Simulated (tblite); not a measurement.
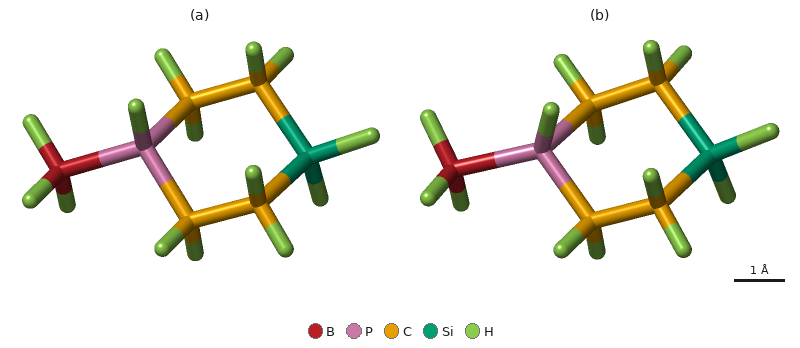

The structure of C4H14BPSi before (left) and after (right) a relaxation, at one scale.

A stick model, seen from a free direction.

Theory: GFN2-xTB geometry optimisation, gas phase in tblite 0.8.0. 

### Summarise the run.

The atom that moves furthest after the best rigid fit is an H atom (0.33 Å). By element the largest moves are H 0.33 Å, B 0.15 Å, P 0.13 Å, Si 0.09 Å, C 0.07 Å. Among the contacts that change: P–Si 3.354 → 3.458 Å, C–Si 1.877 → 1.902 Å, C–H 1.121 → 1.095 Å, C–C 1.545 → 1.526 Å. Among the angles between lasting bonds that change: C–P–H 110.1° → 99.2°, B–P–H 109.6° → 119.7°, B–P–C 108.9° → 115.6°. The energy falls by 41.0 kJ/mol in 66 geometry steps. The run took 0.42 s on 1 thread of Arm Neoverse V2, with other jobs on the host.
